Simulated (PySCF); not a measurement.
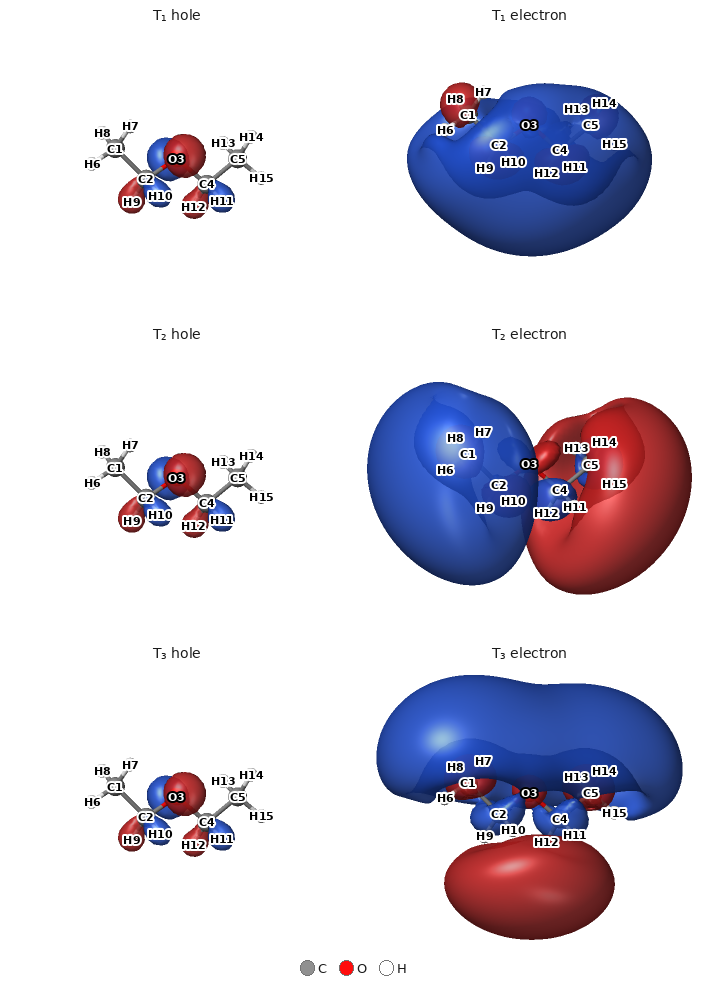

*C$_{4}$H$_{10}$O, SMILES `CCOCC`. Leading natural transition orbitals (TDA triplet states).*

PySCF calculation, B3LYP/6-311+G**, gas phase; geometry: GFN2-xTB. No frequency check shows the geometry to be a minimum.

Coordinates in Å:

```
C1       2.3747    0.4166    0.0001
C2       1.1770   -0.5191    0.0000
O3       0.0000    0.2530   -0.0003
C4      -1.1770   -0.5191    0.0001
C5      -2.3747    0.4166    0.0001
H6       3.2965   -0.1585    0.0002
H7       2.3466    1.0508   -0.8815
H8       2.3466    1.0506    0.8817
H9       1.1989   -1.1699    0.8901
H10      1.1989   -1.1698   -0.8902
H11     -1.1989   -1.1698   -0.8901
H12     -1.1989   -1.1699    0.8901
H13     -2.3467    1.0506    0.8818
H14     -2.3467    1.0507   -0.8814
H15     -3.2965   -0.1585   -0.0001
```

Give the energy and character of each state.

Answer. By state:
- T₁: 6.29 eV (197 nm), spin-forbidden from the singlet ground state, n → diffuse (Rydberg-like) orbital; the leading pair carries 100 %; hole on O3 (56 %), C2 and C4 (9 % each) and H9, H10, H11 and H12 (6 % each), electron on C2 and C4 (12 % each), H9, H10, H11 and H12 (10 % each) and C1 and C5 (6 % each) (atom shares of so diffuse an orbital are rough); their centroids lie 0.9 Å apart.
- T₂: 6.82 eV (182 nm), spin-forbidden from the singlet ground state, n → diffuse (Rydberg-like) orbital; the leading pair carries 99 %; hole on O3 (56 %), C2 and C4 (9 % each) and H9, H10, H11 and H12 (5 % each), electron on H6 and H15 (11 % each), C1 and C5 (11 % each) and C2 and C4 (7 % each) (atom shares of so diffuse an orbital are rough); their centroids lie 0.5 Å apart.
- T₃: 6.96 eV (178 nm), spin-forbidden from the singlet ground state, n → diffuse (Rydberg-like) orbital; the leading pair carries 100 %; hole on O3 (57 %), C2 and C4 (9 % each) and H9, H10, H11 and H12 (5 % each), electron on C1 and C5 (10 % each), H7, H8, H13 and H14 (8 % each) and C2 and C4 (7 % each) (atom shares of so diffuse an orbital are rough); their centroids lie 0.5 Å apart.

Timing: the PySCF run behind this (15 atoms in its input) took 6.6 min (wall time) on one thread of Intel Xeon at 2.5 GHz (Skylake/Cascade Lake). The host was shared with other jobs.
